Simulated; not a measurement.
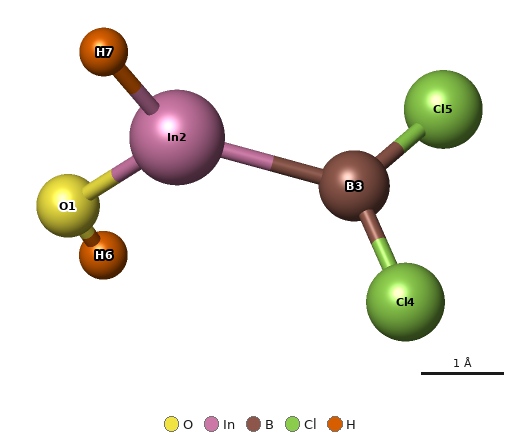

*The structure as given in the input (ball-and-stick view, seen at a tilt; atoms are numbered from 1 in the order of the input). Sticks mark near contacts.*

# Nudged elastic band of InBH₂Cl₂O

System: InBH₂Cl₂O.
Method: UKS PBE-D4/def2-SVP.

It belongs to a series of runs on one base structure; here: band between the two ends. Figures and captions count atoms from 1; the log counts them from 0 in places.

**Input file**
```yaml
crystal:
  periodic: [false, false, false]
  atoms:
    - { symbol: O, position_ang: [-0.765028, -1.51379, -1.516618] }
    - { symbol: In, position_ang: [-0.859122, 0.203344, -0.424197] }
    - { symbol: B, position_ang: [0.864494, 0.647961, 0.989762] }
    - { symbol: Cl, position_ang: [0.880943, 3.0e-05, 2.6268] }
    - { symbol: Cl, position_ang: [2.232583, 1.626144, 0.469621] }
    - { symbol: H, position_ang: [0.052175, -2.014119, -1.329816] }
    - { symbol: H, position_ang: [-2.344844, 0.982531, -0.861253] }
magnetization:
  spin_polarized: true
basis:
  gaussian: { orbitals: def2-SVP }
hamiltonian:
  xc: pbe
  dispersion: d4
neb:
  order_check: false
  images: 9
  f_tol: 0.05
  max_iterations: 51
  spring: 20.0
  final_atoms:
    - { symbol: O, position_ang: [-0.85520849, -0.63357411, -1.41644876] }
    - { symbol: In, position_ang: [-1.77358643, -0.34449109, 0.92958303] }
    - { symbol: B, position_ang: [0.66438551, 0.25142575, 1.26186034] }
    - { symbol: Cl, position_ang: [1.46560322, 0.546628, 2.81954842] }
    - { symbol: Cl, position_ang: [1.77919022, 0.5033672, -0.16668593] }
    - { symbol: H, position_ang: [0.06087277, -0.26841198, -1.34278845] }
    - { symbol: H, position_ang: [-1.2800558, -0.12284276, -2.13076964] }
  initial_path:
    images:
      - { positions_ang: [[-0.765028, -1.51379, -1.516618], [-0.859122, 0.203344, -0.424197], [0.864494, 0.647961, 0.989762], [0.880943, 3.0e-05, 2.6268], [2.232583, 1.626144, 0.469621], [0.052175, -2.014119, -1.329816], [-2.344844, 0.982531, -0.861253]] }
      - { positions_ang: [[-0.77987759, -1.39889524, -1.45842244], [-0.84291796, 0.22035177, -0.35166967], [0.83282952, 0.74060495, 1.03929259], [0.81890237, -0.09089636, 2.53851274], [2.18451663, 1.53554403, 0.35178302], [0.03442065, -1.87971188, -1.26653457], [-2.18667262, 0.80510372, -0.89866267]] }
      - { positions_ang: [[-0.79472718, -1.28400047, -1.40022689], [-0.82671393, 0.23735954, -0.27914235], [0.80116504, 0.83324891, 1.08882319], [0.75686173, -0.18182273, 2.45022549], [2.13645027, 1.44494406, 0.23394503], [0.0166663, -1.74530476, -1.20325314], [-2.02850124, 0.62767644, -0.93607234]] }
      - { positions_ang: [[-0.80957677, -1.16910571, -1.34203133], [-0.81050989, 0.25436731, -0.20661502], [0.76950056, 0.92589286, 1.13835378], [0.6948211, -0.27274909, 2.36193823], [2.0883839, 1.3543441, 0.11610705], [-0.00108805, -1.61089764, -1.1399717], [-1.87032986, 0.45024917, -0.97348201]] }
      - { positions_ang: [[-0.82442636, -1.05421094, -1.28383578], [-0.79430585, 0.27137508, -0.1340877], [0.73783608, 1.01853682, 1.18788438], [0.63278047, -0.36367545, 2.27365098], [2.04031754, 1.26374413, -0.00173093], [-0.01884239, -1.47649052, -1.07669027], [-1.71215848, 0.27282189, -1.01089168]] }
      - { positions_ang: [[-0.83927595, -0.93931618, -1.22564022], [-0.77810182, 0.28838286, -0.06156037], [0.7061716, 1.11118077, 1.23741497], [0.57073983, -0.45460182, 2.18536372], [1.99225117, 1.17314416, -0.11956891], [-0.03659674, -1.3420834, -1.01340884], [-1.5539871, 0.09539461, -1.04830135]] }
      - { positions_ang: [[-0.84246245, -0.87816776, -1.26380193], [-0.97719874, 0.16180807, 0.13666831], [0.69781438, 0.93922977, 1.24230404], [0.74971251, -0.25435585, 2.31220066], [1.94963898, 1.03918877, -0.12899232], [-0.01710284, -1.12734912, -1.07928476], [-1.49920084, 0.05174714, -1.264795]] }
      - { positions_ang: [[-0.84564896, -0.81701935, -1.30196364], [-1.17629566, 0.03523328, 0.33489699], [0.68945716, 0.76727876, 1.24719312], [0.92868519, -0.05410989, 2.4390376], [1.90702679, 0.90523338, -0.13841572], [0.00239106, -0.91261483, -1.14516068], [-1.44441458, 0.00809966, -1.48128866]] }
      - { positions_ang: [[-0.84883547, -0.75587094, -1.34012534], [-1.37539259, -0.09134151, 0.53312567], [0.68109995, 0.59532776, 1.25208219], [1.10765786, 0.14613607, 2.56587454], [1.8644146, 0.77127798, -0.14783913], [0.02188497, -0.69788055, -1.21103661], [-1.38962832, -0.03554781, -1.69778232]] }
      - { positions_ang: [[-0.85202198, -0.69472253, -1.37828705], [-1.57448951, -0.2179163, 0.73135435], [0.67274273, 0.42337675, 1.25697127], [1.28663054, 0.34638204, 2.69271148], [1.82180241, 0.63732259, -0.15726253], [0.04137887, -0.48314627, -1.27691253], [-1.33484206, -0.07919529, -1.91427598]] }
      - { positions_ang: [[-0.85520849, -0.63357411, -1.41644876], [-1.77358643, -0.34449109, 0.92958303], [0.66438551, 0.25142575, 1.26186034], [1.46560322, 0.546628, 2.81954842], [1.77919022, 0.5033672, -0.16668593], [0.06087277, -0.26841198, -1.34278845], [-1.2800558, -0.12284276, -2.13076964]] }
```

Machine: 2 threads of Arm Neoverse V1, 24 GiB of memory available, shared host.

Run as:
```bash
dft run input.yaml --threads 2 --pin off --max-ram 3072MiB --backend cpu --events-out ev --progress --plain --runs-dir out
```

**Output**
```
Engine: dft, aarch64-unknown-linux-gnu
Functional definition: PBE
  parameter kappa = 0.804
  parameter beta = 0.06672455060314922
  exchange = pbe_x(kappa = kappa, mu = beta*pi^2/3)
  correlation = pbe_c(beta = beta)
1119 factors; their error is unknown
mean field evaluation 1: about -32945.1465 eV, gradient 4.5e1 eV
mean field evaluation 2: about -32791.8643 eV, gradient 1.3e2 eV
mean field evaluation 4: about -32951.3782 eV, gradient 1.9e1 eV
mean field evaluation 8: about -32953.4534 eV, gradient 1.4e-1 eV
mean field evaluation 16: about -32953.4129 eV, gradient 3.8e-4 eV
mean field -32953.41289195 eV, -1211.0155871537 hartree, gradient 1.4e-5 eV, S^2 0.000000; 0 other end points of the search recorded, 0 dependent functions left out
the calculation of the forces begins
reference -32953.41293877 eV, -1211.0155888743 hartree; 35, 35 occupied and 65, 65 virtual orbitals, 1119 factors
1119 factors; their error is unknown
mean field evaluation 32: about -32953.6329 eV, gradient 1.6e-3 eV
mean field -32953.63286726 eV, -1211.0236710971 hartree, gradient 2.4e-5 eV, S^2 0.000000; 1 other end points of the search recorded, 0 dependent functions left out
[... from here on the field's lines of each further geometry are left out, up to the last ...]
NEB iter   1: max|band force component| = 2.183e1 eV/Å  barrier→ = 10.3226 eV  barrier← = 10.5928 eV  Δτ_max = 0.1970 Å  (911 SCF iters)
NEB iter   2: max|band force component| = 6.908e0 eV/Å  barrier→ = 5.1693 eV  barrier← = 5.4395 eV  Δτ_max = 0.1945 Å  (443 SCF iters)
NEB iter   3: max|band force component| = 3.405e0 eV/Å  barrier→ = 3.2153 eV  barrier← = 3.4855 eV  Δτ_max = 0.1971 Å  (382 SCF iters)
NEB iter   4: max|band force component| = 1.755e0 eV/Å  barrier→ = 2.0602 eV  barrier← = 2.3304 eV  Δτ_max = 0.1991 Å  (338 SCF iters)
NEB iter   5: max|band force component| = 1.891e0 eV/Å  barrier→ = 1.7568 eV  barrier← = 2.0270 eV  Δτ_max = 0.1001 Å  (329 SCF iters)
NEB iter   6: max|band force component| = 1.787e0 eV/Å  barrier→ = 1.6441 eV  barrier← = 1.9143 eV  Δτ_max = 0.1024 Å  (295 SCF iters)
NEB iter   7: max|band force component| = 8.991e-1 eV/Å  barrier→ = 1.5383 eV  barrier← = 1.8085 eV  Δτ_max = 0.1000 Å  (294 SCF iters)
NEB iter   8: max|band force component| = 5.848e-1 eV/Å  barrier→ = 1.5800 eV  barrier← = 1.8502 eV  Δτ_max = 0.1002 Å  (296 SCF iters)
NEB iter   9: max|band force component| = 5.930e-1 eV/Å  barrier→ = 1.6587 eV  barrier← = 1.9289 eV  Δτ_max = 0.0502 Å  (296 SCF iters)
NEB iter  10: max|band force component| = 3.632e-1 eV/Å  barrier→ = 1.6564 eV  barrier← = 1.9266 eV  CI = image 4  Δτ_max = 0.1000 Å  (290 SCF iters)
NEB iter  11: max|band force component| = 3.956e-1 eV/Å  barrier→ = 1.6609 eV  barrier← = 1.9311 eV  CI = image 4  Δτ_max = 0.0501 Å  (293 SCF iters)
NEB iter  12: max|band force component| = 1.703e-1 eV/Å  barrier→ = 1.6536 eV  barrier← = 1.9238 eV  CI = image 4  Δτ_max = 0.1001 Å  (287 SCF iters)
NEB iter  13: max|band force component| = 2.539e-1 eV/Å  barrier→ = 1.6435 eV  barrier← = 1.9137 eV  CI = image 4  Δτ_max = 0.0500 Å  (291 SCF iters)
NEB iter  14: max|band force component| = 8.501e-2 eV/Å  barrier→ = 1.6380 eV  barrier← = 1.9082 eV  CI = image 4  Δτ_max = 0.1000 Å  (290 SCF iters)
NEB iter  15: max|band force component| = 6.390e-2 eV/Å  barrier→ = 1.6294 eV  barrier← = 1.8996 eV  CI = image 4  Δτ_max = 0.1001 Å  (292 SCF iters)
NEB iter  16: max|band force component| = 6.389e-2 eV/Å  barrier→ = 1.6242 eV  barrier← = 1.8944 eV  CI = image 4  Δτ_max = 0.0806 Å  (290 SCF iters)
NEB iter  17: max|band force component| = 5.035e-2 eV/Å  barrier→ = 1.6222 eV  barrier← = 1.8924 eV  CI = image 4  Δτ_max = 0.0839 Å  (294 SCF iters)
NEB iter  18: max|band force component| = 1.783e-1 eV/Å  barrier→ = 1.6221 eV  barrier← = 1.8923 eV  CI = image 4  Δτ_max = 0.0424 Å  (292 SCF iters)
NEB iter  19: max|band force component| = 1.289e-1 eV/Å  barrier→ = 1.6204 eV  barrier← = 1.8906 eV  CI = image 4  Δτ_max = 0.0422 Å  (293 SCF iters)
NEB iter  20: max|band force component| = 9.130e-2 eV/Å  barrier→ = 1.6196 eV  barrier← = 1.8898 eV  CI = image 4  Δτ_max = 0.0421 Å  (288 SCF iters)
NEB iter  21: max|band force component| = 5.298e-2 eV/Å  barrier→ = 1.6191 eV  barrier← = 1.8893 eV  CI = image 4  Δτ_max = 0.0355 Å  (290 SCF iters)
the calculation of the forces begins
reference -32953.61667508 eV, -1211.0230760456 hartree; 35, 35 occupied and 65, 65 virtual orbitals, 1119 factors
1119 factors; their error is unknown
mean field evaluation 1984: about -32951.7993 eV, gradient 1.1e-5 eV
mean field -32951.79928466 eV, -1210.9562881796 hartree, gradient 1.3e-5 eV, S^2 0.000000; 3 other end points of the search recorded, 0 dependent functions left out
the calculation of the forces begins
reference -32951.79932718 eV, -1210.9562897420 hartree; 35, 35 occupied and 65, 65 virtual orbitals, 1119 factors
NEB iter  22: max|band force component| = 4.237e-2 eV/Å  barrier→ = 1.6189 eV  barrier← = 1.8891 eV  CI = image 4  Δτ_max = 0.0000 Å  (693 SCF iters)
```

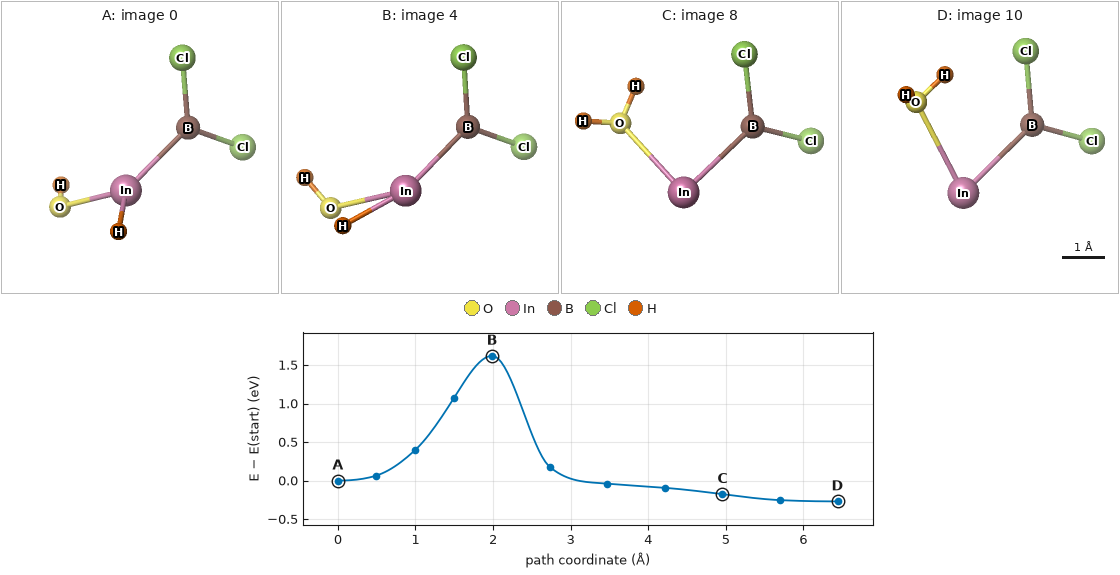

*Images of the last band (counted from 0; ball-and-stick, seen on its broad side) above the energy along the path; the line is a cubic interpolation that uses the forces.*

The highest image is number 4, 1.619 eV above the start and 1.889 eV above the end (the climbing image); the end lies 0.270 eV below the start. The path is 6.44 Å long. The band converged in 22 iterations.

```
Total energy: -32951.98628193 eV, -1210.9631602024 hartree
Atom 0 at    -1.130691    -1.329361    -1.335008 Å, force    -0.009537    -0.017059     0.002257 eV/Å
Atom 1 at    -0.870788     0.483697    -0.074626 Å, force     0.005988     0.008300    -0.005956 eV/Å
Atom 2 at     1.014113     0.651359     1.249314 Å, force    -0.007955    -0.006254     0.011672 eV/Å
Atom 3 at     1.007163     0.084197     2.917094 Å, force     0.005906    -0.000080    -0.003485 eV/Å
Atom 4 at     2.449314     1.486706     0.651700 Å, force     0.001169     0.005959    -0.001058 eV/Å
Atom 5 at    -0.459750    -1.491937    -2.034475 Å, force    -0.000583     0.007588    -0.000434 eV/Å
Atom 6 at    -1.948161     0.047439    -1.419699 Å, force     0.005012     0.001545    -0.002996 eV/Å
Dipole moment:     0.261366     0.234898    -0.013897 e Å
this run last wrote the band of iteration 22 to [file]
```

**The last band as extended XYZ (Å, eV, eV/Å)**
```
7
Properties=species:S:1:pos:R:3:forces:R:3 image=0 energy=-32953.60511
O    -0.7650   -1.5138   -1.5166    0.0005  -0.0002  -0.0054
In   -0.8591    0.2033   -0.4242    0.0048   0.0028   0.0063
B     0.8645    0.6480    0.9898   -0.0027  -0.0097  -0.0058
Cl    0.8809    0.0000    2.6268   -0.0037   0.0002   0.0052
Cl    2.2326    1.6261    0.4696    0.0043   0.0064  -0.0038
H     0.0522   -2.0141   -1.3298    0.0002  -0.0003   0.0034
H    -2.3448    0.9825   -0.8613   -0.0034   0.0009   0.0001
7
Properties=species:S:1:pos:R:3:forces:R:3 image=1 energy=-32953.53919
O    -0.8523   -1.5162   -1.4999    0.0428   0.0343  -0.1270
In   -0.8117    0.1711   -0.3602   -0.0007  -0.0546  -0.0606
B     0.8920    0.6672    1.0795   -0.0194  -0.0248  -0.0595
Cl    0.8270    0.2041    2.7763   -0.0527  -0.0151  -0.0496
Cl    2.3213    1.5319    0.5201   -0.0345  -0.0066  -0.0312
H     0.0046   -1.9504   -1.6556    0.1237  -0.1041   0.1590
H    -2.3197    0.8244   -0.9060   -0.0593   0.1709   0.1689
7
Properties=species:S:1:pos:R:3:forces:R:3 image=2 energy=-32953.20983
O    -0.9228   -1.5215   -1.3500    0.1213  -0.1322  -0.1272
In   -0.7952    0.2210   -0.2897    0.0498  -0.1829  -0.1829
B     0.9211    0.6836    1.1641   -0.0721  -0.0405  -0.1002
Cl    0.8943    0.1672    2.8456   -0.1043  -0.0061  -0.0879
Cl    2.3650    1.5174    0.5929   -0.0755   0.0037  -0.0539
H    -0.1561   -1.7772   -1.8877    0.3395  -0.2651   0.1535
H    -2.2451    0.6415   -1.1210   -0.2587   0.6231   0.3986
7
Properties=species:S:1:pos:R:3:forces:R:3 image=3 energy=-32952.54007
O    -1.0051   -1.4376   -1.3023    0.3661  -0.3412   0.0630
In   -0.8173    0.3228   -0.1912    0.1927  -0.5064  -0.3391
B     0.9657    0.6798    1.2234   -0.1389   0.0474  -0.0730
Cl    0.9646    0.1189    2.8905   -0.0905  -0.0083  -0.1007
Cl    2.4138    1.4933    0.6308   -0.1057  -0.0190  -0.0465
H    -0.3416   -1.6085   -1.9926    0.3603  -0.2894   0.0841
H    -2.1188    0.3633   -1.3042   -0.5840   1.1169   0.4122
7
Properties=species:S:1:pos:R:3:forces:R:3 image=4 energy=-32951.98624
O    -1.1307   -1.3294   -1.3350   -0.0095  -0.0171   0.0023
In   -0.8708    0.4837   -0.0746    0.0060   0.0083  -0.0060
B     1.0141    0.6514    1.2493   -0.0080  -0.0063   0.0117
Cl    1.0072    0.0842    2.9171    0.0059  -0.0001  -0.0035
Cl    2.4493    1.4867    0.6517    0.0012   0.0060  -0.0011
H    -0.4597   -1.4919   -2.0345   -0.0006   0.0076  -0.0004
H    -1.9482    0.0474   -1.4197    0.0050   0.0015  -0.0030
7
Properties=species:S:1:pos:R:3:forces:R:3 image=5 energy=-32953.42759
O    -1.2408   -1.2339   -1.3858   -0.1839   0.1246  -0.0405
In   -0.9988    0.8067    0.1115   -0.1748   0.4836   0.2412
B     1.0586    0.6210    1.2893    0.0689  -0.0435   0.0564
Cl    1.1041    0.0304    2.9651    0.1209  -0.0191   0.0726
Cl    2.4936    1.4995    0.7016    0.1017  -0.0233   0.0459
H    -0.5519   -1.3423   -2.0756   -0.1542   0.1702  -0.0262
H    -1.8036   -0.4493   -1.6518    0.2214  -0.6925  -0.3494
7
Properties=species:S:1:pos:R:3:forces:R:3 image=6 energy=-32953.64487
O    -1.0954   -1.0268   -1.3217   -0.0028   0.0315   0.0417
In   -1.3010    0.9361    0.3728   -0.0412   0.0333   0.0176
B     0.9688    0.6381    1.2717   -0.0091  -0.0138   0.0270
Cl    1.2149   -0.1596    2.8550    0.0095  -0.0028  -0.0334
Cl    2.4240    1.4346    0.6003    0.0076  -0.0213  -0.0218
H    -0.3229   -1.1266   -1.9114    0.0220   0.0194   0.0125
H    -1.8271   -0.7637   -1.9125    0.0141  -0.0464  -0.0435
7
Properties=species:S:1:pos:R:3:forces:R:3 image=7 energy=-32953.69898
O    -0.9756   -0.8844   -1.2895    0.0066   0.0129   0.0191
In   -1.5563    0.7780    0.6085   -0.0189   0.0045   0.0088
B     0.8213    0.5586    1.2601   -0.0174  -0.0177   0.0110
Cl    1.3188   -0.2172    2.7915    0.0061   0.0072  -0.0114
Cl    2.1733    1.2650    0.3120   -0.0163  -0.0290  -0.0401
H    -0.1009   -0.7827   -1.7122    0.0167   0.0264   0.0266
H    -1.6193   -0.7852   -2.0161    0.0231  -0.0043  -0.0141
7
Properties=species:S:1:pos:R:3:forces:R:3 image=8 energy=-32953.78108
O    -0.8492   -0.7949   -1.2764    0.0254   0.0211   0.0024
In   -1.7378    0.5287    0.7492   -0.0186  -0.0125   0.0110
B     0.6892    0.4450    1.2810   -0.0210  -0.0188   0.0004
Cl    1.4635   -0.1508    2.7682    0.0134   0.0270  -0.0035
Cl    1.8546    1.0517    0.0314   -0.0470  -0.0717  -0.0598
H     0.0331   -0.4437   -1.5172    0.0101   0.0401   0.0524
H    -1.3923   -0.7039   -2.0818    0.0376   0.0148  -0.0029
7
Properties=species:S:1:pos:R:3:forces:R:3 image=9 energy=-32953.85850
O    -0.8161   -0.7054   -1.3273   -0.0025   0.0048  -0.0013
In   -1.8248    0.0905    0.8628   -0.0048  -0.0188   0.0042
B     0.6454    0.3220    1.2704   -0.0034  -0.0089   0.0013
Cl    1.5387    0.1583    2.7956    0.0019   0.0241   0.0038
Cl    1.7121    0.7829   -0.1417   -0.0035  -0.0274  -0.0170
H     0.0650   -0.2622   -1.3469    0.0039   0.0086   0.0134
H    -1.2592   -0.4540   -2.1586    0.0084   0.0177  -0.0044
7
Properties=species:S:1:pos:R:3:forces:R:3 image=10 energy=-32953.87532
O    -0.8552   -0.6336   -1.4164   -0.0041   0.0000  -0.0021
In   -1.7736   -0.3445    0.9296    0.0054   0.0002   0.0009
B     0.6644    0.2514    1.2619    0.0087   0.0033  -0.0009
Cl    1.4656    0.5466    2.8195   -0.0041  -0.0004  -0.0017
Cl    1.7792    0.5034   -0.1667   -0.0128  -0.0043   0.0032
H     0.0609   -0.2684   -1.3428    0.0058   0.0005  -0.0001
H    -1.2801   -0.1228   -2.1308    0.0012   0.0008   0.0007
```

**Key numbers**

| quantity | value |
| --- | --- |
| outcome | converged |
| highest image above the start | 1.619 eV |
| highest image above the end | 1.889 eV |
| wall time | 13 min (CPU time 26 min) |
| peak memory | 0.26 GiB |

Whether the highest image is a saddle point, and of what order, was not checked.
